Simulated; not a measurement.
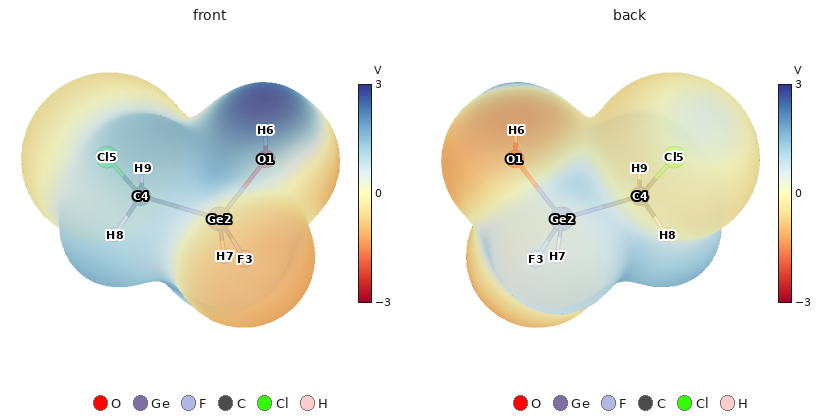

Figure 1: CH$_{4}$ClFGeO (SMILES [OH][GeH]([F])[CH2]Cl). The electrostatic potential painted on the density surface at 0.002 e/bohr³, seen from the front and from behind; red is negative and blue positive.

Level of theory: RKS LDA/def2-mTZVP.

Input file:

```
crystal:
  periodic: [false, false, false]
  atoms:
    - { symbol: O, position_ang: [1.0275, 1.6596, 0.1949] }
    - { symbol: Ge, position_ang: [0.8349, -0.0724, -0.0004] }
    - { symbol: F, position_ang: [1.4835, -0.8583, 1.4007] }
    - { symbol: C, position_ang: [-0.9608, -0.5491, -0.1823] }
    - { symbol: Cl, position_ang: [-1.7166, 0.2195, -1.6369] }
    - { symbol: H, position_ang: [0.4499, 1.9299, 0.9923] }
    - { symbol: H, position_ang: [1.6385, -0.5194, -1.2605] }
    - { symbol: H, position_ang: [-1.0814, -1.6438, -0.2897] }
    - { symbol: H, position_ang: [-1.587, -0.2122, 0.7647] }
basis:
  gaussian: { orbitals: def2-mTZVP }
hamiltonian:
  xc: lda
relax:
  f_tol: 0.015
  max_steps: 40
output:
  orbitals: {}
```

Launched as:

```sh
dft run input.yaml --threads 2 --pin off --max-ram 3072MiB --backend cpu --events-out ev --progress --plain --runs-dir out
```

The fields are those of the relaxed geometry.

Describe the electrostatic potential map.

The most negative region (about −1.2 V) lies over O1, the most positive (about +2.8 V) over H6. Cl5 shows a σ-hole: about +0.5 V at the tip opposite its bond, against about −0.3 V on its flanks. O1 is a likely acceptor of a hydrogen bond.

The LDA/def2-mTZVP relaxation behind this (9 atoms in its input) took 14 s of wall time on 2 threads of Arm Neoverse V1, with a peak memory of 0.18 GiB. The host was shared with other jobs. The program was a development build.
